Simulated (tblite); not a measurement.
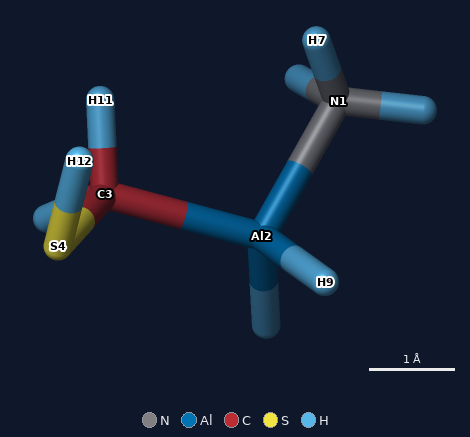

*The input geometry (stick view, seen at a tilt; atoms are numbered from 1 in the order of the input). Sticks mark near contacts.*

Bond lengths as drawn: Al–C 1.97 Å, Al–H 1.58 to 1.61 Å, Al–N 1.93 Å, C–H 1.10 to 1.12 Å, C–S 1.82 Å, H–N 1.02 to 1.07 Å and H–S 1.40 Å.

Run report: CH₈AlNS, geometry relaxation (part 1 of 4)

- system: CH₈AlNS
- method: GFN2-xTB geometry optimisation, gas phase (tblite 0.8.0)

Input
```
{"job": {"kind": "relax", "xc": "GFN2-xTB", "basis": "xTB"}, "charge": 0, "multiplicity": 1}
N      1.830600     0.085500    -0.314900
Al     0.308500     0.031000     0.875700
C     -1.223600    -0.598900    -0.181500
S     -2.691300     0.458600     0.021200
H      1.996600    -0.898100    -0.571200
H      2.616200     0.589600     0.084600
H      1.467700     0.615200    -1.167400
H      0.651900    -1.016100     2.053400
H      0.083400     1.495500     1.426900
H     -1.443900    -1.657800     0.008600
H     -0.953300    -0.522300    -1.267100
H     -2.641700     1.417200    -0.994400
```

The first line tells a small driver script what to run in tblite; the rest is the geometry in Å.

Run on 1 CPU thread, shared host.

Run as:
```bash
OMP_NUM_THREADS=1 python <driver script> task.json out
```

The program's output
```
step      E/eV     max force
  0    -365.17004    2.557
  1    -365.38394    1.905
  2    -365.55336    1.019
  3    -365.62839    0.705
  4    -365.68768    0.562
  5    -365.71315    0.456
  6    -365.72943    0.325
  7    -365.73758    0.212
  8    -365.74374    0.241
  9    -365.75050    0.262
 10    -365.75800    0.276
 11    -365.76451    0.230
 12    -365.77009    0.233
 13    -365.77598    0.290
 14    -365.78291    0.316
 15    -365.79035    0.244
 16    -365.79745    0.234
 17    -365.80479    0.285
 18    -365.81466    0.339
 19    -365.82873    0.485
 20    -365.84623    0.523
 21    -365.87341    0.637
 22    -365.90039    0.536
 23    -365.91829    0.533
 24    -365.93600    0.421
 25    -365.94700    0.333
 26    -365.95422    0.280
 27    -365.95868    0.205
 28    -365.96310    0.197
 29    -365.97024    0.304
 30    -365.97604    0.320
 31    -365.98167    0.238
 32    -365.98602    0.150
 33    -365.98927    0.141
 34    -365.99160    0.121
 35    -365.99318    0.113
 36    -365.99464    0.124
 37    -365.99661    0.161
 38    -365.99917    0.214
 39    -366.00233    0.222
 40    -366.00591    0.169
 41    -366.00964    0.174
 42    -366.01368    0.184
 43    -366.01837    0.208
 44    -366.02279    0.220
 45    -366.02611    0.195
 46    -366.02888    0.144
 47    -366.03142    0.153
 48    -366.03427    0.180
 49    -366.03822    0.172
 50    -366.04289    0.256
 51    -366.04734    0.187
 52    -366.05086    0.180
 53    -366.05408    0.139
 54    -366.05755    0.145
 55    -366.06036    0.152
 56    -366.06198    0.111
 57    -366.06335    0.094
 58    -366.06412    0.079
 59    -366.06477    0.090
 60    -366.06572    0.100
 61    -366.06710    0.170
 62    -366.06941    0.223
 63    -366.07251    0.212
 64    -366.07515    0.123
 65    -366.07653    0.072
 66    -366.07723    0.061
 67    -366.07760    0.061
 68    -366.07793    0.058
 69    -366.07864    0.068
 70    -366.07965    0.087
 71    -366.08129    0.100
 72    -366.08275    0.084
 73    -366.08365    0.075
 74    -366.08406    0.054
 75    -366.08439    0.047
 76    -366.08468    0.047
 77    -366.08486    0.038
 78    -366.08495    0.030
 79    -366.08505    0.029
 80    -366.08522    0.038
 81    -366.08550    0.045
 82    -366.08578    0.032
 83    -366.08598    0.028
 84    -366.08612    0.025
 85    -366.08623    0.027
 86    -366.08631    0.029
 87    -366.08643    0.030
 88    -366.08661    0.031
 89    -366.08683    0.040
 90    -366.08701    0.033
 91    -366.08709    0.020
 92    -366.08712    0.017
 93    -366.08715    0.019
 94    -366.08720    0.021
 95    -366.08726    0.024
 96    -366.08731    0.028
 97    -366.08736    0.030
 98    -366.08743    0.028
 99    -366.08752    0.024
100    -366.08759    0.017
101    -366.08762    0.014
102    -366.08763    0.008
```

Trajectory as extended XYZ (Å, eV, eV/Å), 66 of the 103 frames kept, from step=0 to step=102
```
12
Properties=species:S:1:pos:R:3:forces:R:3 step=0 energy=-365.17004
N     1.8306    0.0855   -0.3149   -0.6610   0.5170  -1.4600
Al    0.3085    0.0310    0.8757   -0.9260   0.3000   2.3640
C    -1.2236   -0.5989   -0.1815    1.1470  -0.0700  -1.5190
S    -2.6913    0.4586    0.0212   -0.8950   0.6110  -0.0790
H     1.9966   -0.8981   -0.5712    0.4050   0.5330   0.0370
H     2.6162    0.5896    0.0846    0.2380  -0.2970  -0.1990
H     1.4677    0.6152   -1.1674    0.7540  -0.7240   1.0340
H     0.6519   -1.0161    2.0534    0.2440   0.1720  -0.4910
H     0.0834    1.4955    1.4269    0.3520  -0.0120  -0.3220
H    -1.4439   -1.6578    0.0086   -0.6180   0.2600  -0.1280
H    -0.9533   -0.5223   -1.2671   -0.4830  -0.3590   0.1340
H    -2.6417    1.4172   -0.9944    0.4440  -0.9300   0.6290
12
Properties=species:S:1:pos:R:3:forces:R:3 step=2 energy=-365.55336
N     1.8177    0.0991   -0.3447   -0.0380  -0.3280   0.9540
Al    0.2669    0.0428    0.9741   -0.5800   0.0500   0.5360
C    -1.1843   -0.5997   -0.2304   -0.1370   0.1580   0.4090
S    -2.7217    0.4764    0.0191    0.1260  -0.4370   0.1980
H     2.0140   -0.8741   -0.5713    0.2410   0.1430  -0.1020
H     2.6174    0.5714    0.0700    0.0840  -0.1690  -0.1940
H     1.4925    0.5971   -1.1462   -0.0460   0.3720  -0.7510
H     0.6642   -1.0097    2.0339    0.2690  -0.0920   0.0390
H     0.0995    1.4986    1.4146    0.2160   0.3650   0.0260
H    -1.4710   -1.6422    0.0011   -0.3230   0.3910  -0.1930
H    -0.9729   -0.5382   -1.2777   -0.1640  -0.2020  -0.9850
H    -2.6211    1.3779   -0.9686    0.3500  -0.2510   0.0620
12
Properties=species:S:1:pos:R:3:forces:R:3 step=3 energy=-365.62839
N     1.8124    0.0973   -0.3370   -0.2480   0.0090   0.6360
Al    0.2438    0.0473    1.0131   -0.4090   0.0210  -0.0610
C    -1.1750   -0.5970   -0.2377   -0.3150   0.2160   0.2320
S    -2.7286    0.4737    0.0222    0.2840  -0.5920   0.2580
H     2.0237   -0.8644   -0.5732    0.2000  -0.0860  -0.1230
H     2.6198    0.5631    0.0624    0.1330  -0.0740  -0.0930
H     1.4993    0.5982   -1.1531    0.0250   0.1690  -0.3810
H     0.6728   -1.0095    2.0289    0.2620  -0.1940   0.2310
H     0.1082    1.5062    1.4115    0.1580   0.4610   0.1330
H    -1.4849   -1.6304   -0.0046   -0.2370   0.2940  -0.1590
H    -0.9817   -0.5467   -1.2986   -0.1660  -0.1620  -0.6050
H    -2.6085    1.3616   -0.9599    0.3140  -0.0630  -0.0710
12
Properties=species:S:1:pos:R:3:forces:R:3 step=5 energy=-365.71315
N     1.7919    0.0995   -0.3149   -0.0010   0.0870  -0.0960
Al    0.1966    0.0555    1.0588    0.0180   0.0460  -0.4530
C    -1.1753   -0.5846   -0.2523   -0.2530   0.0180  -0.2710
S    -2.7261    0.4464    0.0361    0.1970  -0.1910   0.0080
H     2.0437   -0.8520   -0.5794   -0.0470   0.0420   0.0180
H     2.6286    0.5494    0.0494   -0.0540  -0.0050   0.0260
H     1.5140    0.5992   -1.1647    0.0680  -0.1070   0.2230
H     0.6963   -1.0187    2.0344    0.1100  -0.0950   0.2310
H     0.1269    1.5383    1.4145    0.0540   0.3010   0.1840
H    -1.5145   -1.6037   -0.0189   -0.0860   0.0300  -0.0670
H    -1.0037   -0.5655   -1.3400   -0.1820  -0.0600   0.1020
H    -2.5770    1.3355   -0.9490    0.1750  -0.0670   0.0960
12
Properties=species:S:1:pos:R:3:forces:R:3 step=6 energy=-365.72943
N     1.7880    0.1006   -0.3102    0.0590   0.0370  -0.1670
Al    0.1873    0.0582    1.0549    0.1450   0.0610  -0.2840
C    -1.1833   -0.5812   -0.2605   -0.0490  -0.0970  -0.2370
S    -2.7194    0.4345    0.0396    0.0080   0.0460  -0.0510
H     2.0465   -0.8482   -0.5803   -0.0850   0.0230   0.0460
H     2.6291    0.5466    0.0473   -0.0490   0.0320   0.0790
H     1.5180    0.5979   -1.1635    0.0290  -0.0750   0.2070
H     0.7042   -1.0234    2.0421    0.0180   0.0400   0.0930
H     0.1321    1.5534    1.4203    0.0290   0.1360   0.1320
H    -1.5228   -1.5970   -0.0237   -0.0630  -0.0760  -0.0410
H    -1.0128   -0.5708   -1.3472   -0.1770  -0.0390   0.0600
H    -2.5658    1.3289   -0.9448    0.1350  -0.0890   0.1630
12
Properties=species:S:1:pos:R:3:forces:R:3 step=8 energy=-365.74374
N     1.7895    0.1014   -0.3103    0.0550  -0.0210   0.0290
Al    0.1907    0.0630    1.0348    0.1300   0.0620   0.0170
C    -1.1917   -0.5847   -0.2732    0.1080  -0.1330   0.0090
S    -2.7144    0.4280    0.0406   -0.1200   0.0850   0.0340
H     2.0435   -0.8466   -0.5788   -0.0420  -0.0650   0.0280
H     2.6273    0.5474    0.0512    0.0040   0.0440   0.0980
H     1.5200    0.5963   -1.1566   -0.0340   0.0660  -0.0350
H     0.7095   -1.0234    2.0518   -0.0530   0.1760  -0.0830
H     0.1367    1.5696    1.4312    0.0240  -0.0510   0.0280
H    -1.5307   -1.5977   -0.0291   -0.0410  -0.1200  -0.0320
H    -1.0278   -0.5762   -1.3527   -0.1520  -0.0480  -0.1810
H    -2.5514    1.3223   -0.9349    0.1210   0.0050   0.0890
12
Properties=species:S:1:pos:R:3:forces:R:3 step=9 energy=-365.75050
N     1.7917    0.1017   -0.3102    0.0380  -0.0320   0.0990
Al    0.1962    0.0674    1.0244    0.0510   0.0430   0.1120
C    -1.1931   -0.5903   -0.2805    0.0840  -0.0950   0.0960
S    -2.7151    0.4270    0.0420   -0.0660   0.0010   0.0890
H     2.0406   -0.8476   -0.5771   -0.0140  -0.0710   0.0220
H     2.6264    0.5491    0.0560    0.0210   0.0280   0.0840
H     1.5204    0.5969   -1.1532   -0.0400   0.1050  -0.1150
H     0.7110   -1.0184    2.0548   -0.0650   0.2100  -0.1380
H     0.1399    1.5771    1.4381    0.0260  -0.1170  -0.0230
H    -1.5364   -1.6015   -0.0330   -0.0110  -0.1050  -0.0300
H    -1.0404   -0.5806   -1.3604   -0.1370  -0.0550  -0.2160
H    -2.5400    1.3186   -0.9268    0.1130   0.0870   0.0190
12
Properties=species:S:1:pos:R:3:forces:R:3 step=11 energy=-365.76451
N     1.7968    0.1025   -0.3074   -0.0190   0.0080   0.0570
Al    0.2058    0.0800    1.0114   -0.1610  -0.0230   0.0800
C    -1.1924   -0.6070   -0.2964   -0.0560  -0.0040   0.0550
S    -2.7181    0.4224    0.0506    0.1620  -0.1060   0.0630
H     2.0350   -0.8514   -0.5720    0.0210   0.0110   0.0290
H     2.6258    0.5526    0.0704    0.0140  -0.0280   0.0240
H     1.5217    0.6020   -1.1490    0.0210   0.0560  -0.0650
H     0.7121   -0.9953    2.0533   -0.0500   0.1800  -0.1350
H     0.1499    1.5883    1.4513    0.0150  -0.1570  -0.0910
H    -1.5506   -1.6140   -0.0442    0.0850  -0.0440  -0.0160
H    -1.0787   -0.5950   -1.3877   -0.0910  -0.0570  -0.0030
H    -2.5059    1.3142   -0.9064    0.0590   0.1630   0.0010
12
Properties=species:S:1:pos:R:3:forces:R:3 step=13 energy=-365.77598
N     1.7990    0.1048   -0.3040   -0.0640   0.0580  -0.0440
Al    0.2009    0.0881    1.0089   -0.2380  -0.0490  -0.1580
C    -1.1933   -0.6213   -0.3068   -0.0790   0.0020  -0.0880
S    -2.7104    0.4152    0.0602    0.2140   0.0150  -0.0370
H     2.0322   -0.8528   -0.5656    0.0170   0.0970   0.0310
H     2.6260    0.5529    0.0832   -0.0250  -0.0590  -0.0240
H     1.5254    0.6088   -1.1485    0.0960  -0.0440   0.0730
H     0.7087   -0.9638    2.0414   -0.0040   0.0210   0.0090
H     0.1584    1.5842    1.4538   -0.0250  -0.0440  -0.0850
H    -1.5550   -1.6278   -0.0534    0.1120  -0.0210   0.0200
H    -1.1146   -0.6104   -1.4073   -0.0140  -0.0500   0.1750
H    -2.4761    1.3214   -0.8881    0.0060   0.0750   0.1270
12
Properties=species:S:1:pos:R:3:forces:R:3 step=14 energy=-365.78291
N     1.7988    0.1072   -0.3018   -0.0730   0.0630  -0.0620
Al    0.1913    0.0912    1.0031   -0.2050  -0.0410  -0.2370
C    -1.1962   -0.6297   -0.3133   -0.0170  -0.0330  -0.1370
S    -2.6993    0.4109    0.0653    0.1310   0.1160  -0.0350
H     2.0310   -0.8515   -0.5608    0.0100   0.1070   0.0230
H     2.6256    0.5516    0.0903   -0.0390  -0.0540  -0.0310
H     1.5296    0.6126   -1.1477    0.1160  -0.0660   0.0980
H     0.7059   -0.9436    2.0337    0.0130  -0.0770   0.0840
H     0.1624    1.5789    1.4522   -0.0610   0.0380  -0.0840
H    -1.5534   -1.6370   -0.0580    0.0900  -0.0270   0.0480
H    -1.1358   -0.6208   -1.4144    0.0370  -0.0500   0.1550
H    -2.4587    1.3294   -0.8746   -0.0020   0.0240   0.1780
12
Properties=species:S:1:pos:R:3:forces:R:3 step=16 energy=-365.79745
N     1.7950    0.1146   -0.2960   -0.0410   0.0170  -0.0030
Al    0.1609    0.0967    0.9745    0.0050  -0.0100  -0.0940
C    -1.2037   -0.6523   -0.3346    0.0990  -0.1030  -0.0970
S    -2.6687    0.4068    0.0785   -0.0770   0.1920   0.1070
H     2.0283   -0.8436   -0.5492   -0.0090   0.0300  -0.0080
H     2.6224    0.5467    0.1059   -0.0390   0.0020   0.0110
H     1.5449    0.6197   -1.1438    0.0900  -0.0040  -0.0160
H     0.7007   -0.9035    2.0226   -0.0290  -0.1660   0.0840
H     0.1676    1.5731    1.4448   -0.1470   0.1220  -0.1350
H    -1.5470   -1.6597   -0.0662    0.0110  -0.0400   0.0900
H    -1.1827   -0.6483   -1.4289    0.1090  -0.0640  -0.0980
H    -2.4165    1.3490   -0.8336    0.0270   0.0230   0.1590
12
Properties=species:S:1:pos:R:3:forces:R:3 step=17 energy=-365.80479
N     1.7919    0.1193   -0.2924   -0.0070  -0.0130   0.0330
Al    0.1436    0.1002    0.9550    0.1210   0.0060   0.0600
C    -1.2060   -0.6682   -0.3505    0.0740  -0.0800  -0.0340
S    -2.6529    0.4086    0.0893   -0.0740   0.1100   0.1800
H     2.0264   -0.8381   -0.5427   -0.0190  -0.0300  -0.0220
H     2.6195    0.5438    0.1153   -0.0330   0.0360   0.0460
H     1.5563    0.6237   -1.1417    0.0620   0.0480  -0.1010
H     0.6975   -0.8848    2.0192   -0.0770  -0.1620   0.0270
H     0.1672    1.5746    1.4379   -0.1870   0.1200  -0.1790
H    -1.5441   -1.6735   -0.0691   -0.0240  -0.0280   0.0910
H    -1.2083   -0.6664   -1.4411    0.1140  -0.0730  -0.2100
H    -2.3899    1.3601   -0.8052    0.0500   0.0650   0.1080
12
Properties=species:S:1:pos:R:3:forces:R:3 step=19 energy=-365.82873
N     1.7803    0.1355   -0.2806    0.1100  -0.0340  -0.0300
Al    0.0917    0.1124    0.8983    0.3260   0.0280   0.3580
C    -1.2109   -0.7252   -0.4085   -0.0820   0.1010   0.1070
S    -2.5991    0.4190    0.1391    0.1750  -0.2470   0.1670
H     2.0191   -0.8212   -0.5222   -0.0670  -0.1490  -0.0430
H     2.6068    0.5363    0.1508   -0.0490   0.1140   0.1390
H     1.6015    0.6401   -1.1413    0.0110   0.0960  -0.1700
H     0.6798   -0.8334    2.0073   -0.2130  -0.1340  -0.1270
H     0.1509    1.5878    1.3977   -0.2610   0.0960  -0.2720
H    -1.5360   -1.7206   -0.0725   -0.0880   0.1010   0.0220
H    -1.2875   -0.7346   -1.4952    0.0450  -0.0810  -0.1830
H    -2.2953    1.4033   -0.6990    0.0920   0.1080   0.0330
12
Properties=species:S:1:pos:R:3:forces:R:3 step=20 energy=-365.84623
N     1.7738    0.1448   -0.2765    0.1760  -0.0270  -0.1240
Al    0.0677    0.1170    0.8749    0.3480   0.0160   0.3730
C    -1.2129   -0.7543   -0.4393   -0.1100   0.2040   0.2020
S    -2.5652    0.4260    0.1721    0.3050  -0.4220   0.0440
H     2.0143   -0.8131   -0.5129   -0.0950  -0.1640  -0.0410
H     2.5971    0.5339    0.1715   -0.0700   0.1360   0.1700
H     1.6306    0.6498   -1.1456   -0.0080   0.0700  -0.1130
H     0.6633   -0.8178    2.0004   -0.2620  -0.1010  -0.1810
H     0.1284    1.5991    1.3609   -0.2500   0.0830  -0.2690
H    -1.5301   -1.7432   -0.0688   -0.1100   0.2030  -0.0560
H    -1.3200   -0.7743   -1.5262   -0.0290  -0.0630  -0.0400
H    -2.2458    1.4316   -0.6367    0.1050   0.0650   0.0350
12
Properties=species:S:1:pos:R:3:forces:R:3 step=22 energy=-365.90039
N     1.7731    0.1530   -0.2875    0.1640  -0.0240  -0.1110
Al    0.0710    0.1124    0.8775    0.0270   0.0260  -0.0360
C    -1.2088   -0.7674   -0.4544    0.1250   0.2210   0.1740
S    -2.5165    0.4292    0.2170    0.2760  -0.4060  -0.2160
H     2.0036   -0.8126   -0.5125   -0.0570  -0.0360  -0.0100
H     2.5764    0.5418    0.1976   -0.0620   0.0580   0.1000
H     1.6700    0.6603   -1.1642   -0.0240   0.0000   0.0050
H     0.6191   -0.8553    1.9931   -0.1850   0.0280  -0.1170
H     0.0545    1.6274    1.2721   -0.0570  -0.0230  -0.1060
H    -1.5224   -1.7449   -0.0474   -0.1320   0.2350  -0.1580
H    -1.3076   -0.8158   -1.5524   -0.1820   0.0300   0.3600
H    -2.2114    1.4711   -0.5650    0.1070  -0.1070   0.1170
12
Properties=species:S:1:pos:R:3:forces:R:3 step=24 energy=-365.93600
N     1.7849    0.1577   -0.2962   -0.0660   0.0270  -0.0520
Al    0.0753    0.1190    0.8685   -0.1120   0.0550  -0.2620
C    -1.2003   -0.7719   -0.4616    0.2380  -0.0460  -0.1260
S    -2.4679    0.3997    0.2342   -0.0570   0.0600  -0.1640
H     1.9918   -0.8170   -0.5091    0.0480   0.0800  -0.0080
H     2.5609    0.5510    0.2278   -0.0200  -0.0310  -0.0250
H     1.6920    0.6707   -1.1733    0.0550  -0.0820   0.1070
H     0.5810   -0.8539    1.9764   -0.1010  -0.0080   0.0130
H     0.0169    1.6433    1.2212    0.0460  -0.0190  -0.0380
H    -1.5320   -1.7397   -0.0531   -0.0270   0.0980  -0.0330
H    -1.3392   -0.8464   -1.5575   -0.0810   0.1360   0.3900
H    -2.1622    1.4867   -0.5035    0.0770  -0.2710   0.1980
12
Properties=species:S:1:pos:R:3:forces:R:3 step=25 energy=-365.94700
N     1.7870    0.1631   -0.2961   -0.0910   0.0590  -0.0040
Al    0.0628    0.1277    0.8470   -0.0310   0.0230  -0.2020
C    -1.1952   -0.7873   -0.4797    0.1280  -0.0780  -0.1360
S    -2.4381    0.3866    0.2465   -0.1690   0.1260  -0.1110
H     1.9866   -0.8139   -0.5024    0.0720   0.0760  -0.0180
H     2.5528    0.5521    0.2478   -0.0550  -0.0550  -0.0780
H     1.7093    0.6776   -1.1736    0.0810  -0.0890   0.1100
H     0.5624   -0.8339    1.9658   -0.1090  -0.0260   0.0130
H     0.0067    1.6506    1.1988    0.0690   0.0220  -0.0470
H    -1.5372   -1.7466   -0.0612    0.0430   0.0500   0.0250
H    -1.3797   -0.8707   -1.5653   -0.0060   0.1720   0.2820
H    -2.1161    1.4942   -0.4536    0.0680  -0.2810   0.1650
12
Properties=species:S:1:pos:R:3:forces:R:3 step=27 energy=-365.95868
N     1.7853    0.1659   -0.2949   -0.0870  -0.0140   0.0520
Al    0.0569    0.1341    0.8286    0.0480  -0.0100  -0.0140
C    -1.1857   -0.7944   -0.4893   -0.0560   0.0040   0.0920
S    -2.4320    0.3785    0.2455   -0.1930  -0.0460   0.0500
H     1.9876   -0.8098   -0.5008    0.0650   0.0250  -0.0150
H     2.5473    0.5510    0.2543   -0.0150  -0.0190  -0.0290
H     1.7190    0.6777   -1.1706    0.0630   0.0010  -0.0230
H     0.5481   -0.8253    1.9608   -0.1250   0.0010  -0.0380
H     0.0074    1.6562    1.1886    0.0630   0.0310  -0.0760
H    -1.5413   -1.7441   -0.0666    0.1070  -0.0550   0.0750
H    -1.4024   -0.8723   -1.5569    0.0280   0.1350  -0.0940
H    -2.0892    1.4818   -0.4247    0.1000  -0.0520   0.0200
12
Properties=species:S:1:pos:R:3:forces:R:3 step=28 energy=-365.96310
N     1.7812    0.1672   -0.2936   -0.0010  -0.0130   0.0310
Al    0.0550    0.1352    0.8212    0.0390  -0.0010   0.0460
C    -1.1837   -0.7987   -0.4918   -0.1480   0.0710   0.1090
S    -2.4340    0.3781    0.2495   -0.1210  -0.1430   0.0280
H     1.9894   -0.8070   -0.5004    0.0450  -0.0030  -0.0120
H     2.5445    0.5499    0.2563   -0.0330  -0.0090  -0.0100
H     1.7261    0.6779   -1.1706    0.0380   0.0160  -0.0370
H     0.5392   -0.8243    1.9587   -0.1230   0.0140  -0.0510
H     0.0058    1.6597    1.1794    0.0700   0.0190  -0.0810
H    -1.5381   -1.7466   -0.0642    0.1090  -0.0540   0.0480
H    -1.4072   -0.8716   -1.5589    0.0300   0.1130  -0.0680
H    -2.0772    1.4795   -0.4117    0.0940  -0.0080  -0.0030
12
Properties=species:S:1:pos:R:3:forces:R:3 step=30 energy=-365.97604
N     1.7715    0.1699   -0.2932    0.2010  -0.0170  -0.0880
Al    0.0541    0.1390    0.8025   -0.0670   0.0480   0.1140
C    -1.1822   -0.8030   -0.4884   -0.2900   0.1350   0.0150
S    -2.4457    0.3639    0.2605    0.0400  -0.1370  -0.0410
H     1.9976   -0.8001   -0.5013   -0.0040  -0.0630  -0.0010
H     2.5315    0.5483    0.2641   -0.0310   0.0280   0.0630
H     1.7519    0.6789   -1.1740   -0.0340   0.0310  -0.0260
H     0.4935   -0.8262    1.9459   -0.0580   0.0180   0.0000
H    -0.0008    1.6702    1.1345    0.1010   0.0160  -0.0560
H    -1.5198   -1.7527   -0.0526    0.0960  -0.0620  -0.0430
H    -1.4153   -0.8574   -1.5573    0.0410   0.0140   0.0340
H    -2.0352    1.4685   -0.3666    0.0050  -0.0110   0.0280
```

Time and hardware: the GFN2-xTB geometry optimisation behind this (12 atoms in its input) took 0.43 s of wall time on one thread of Arm Neoverse V2, with a peak memory of 0.17 GiB. The machine was shared, so the time is rough.
